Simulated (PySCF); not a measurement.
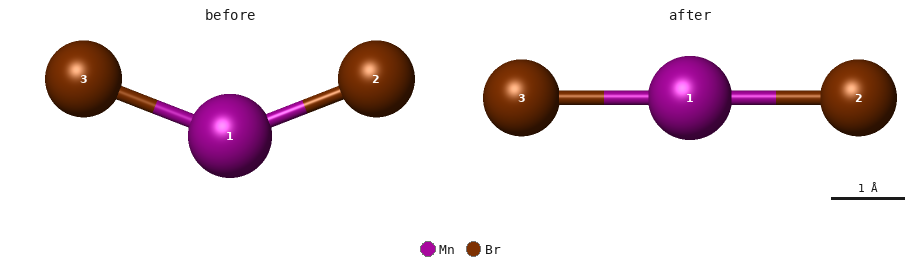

The structure of MnBr$_{2}$ (multiplicity 6) before (left) and after (right) a relaxation, at one scale.

Style: ball-and-stick. Shown face on.

The start comes from GFN2-xTB.

The calculation used PySCF, PBE0-D3(BJ)/def2-SVP geometry optimisation, gas phase. 

### Describe what moved and what it gained.

Over 12 geometry steps the energy falls by 57.7 kJ/mol. The largest force component goes from 2.6 to 0.022 eV/Å. The forces were under the threshold at step 7 (counted from 0), but the run went on from there. The largest move after the best rigid fit is that of Mn1, 0.52 Å. By element the largest moves are Mn 0.52 Å, Br 0.40 Å. Near-neighbour distances that change, for instance: Mn1–Br2 2.172 → 2.329 Å. Bond angles that change, for instance: Br2–Mn1–Br3 137.5° → 179.9°.

The PBE0-D3(BJ)/def2-SVP geometry optimisation behind this (3 atoms in its input) needed 91 s on one thread (processor not recorded).
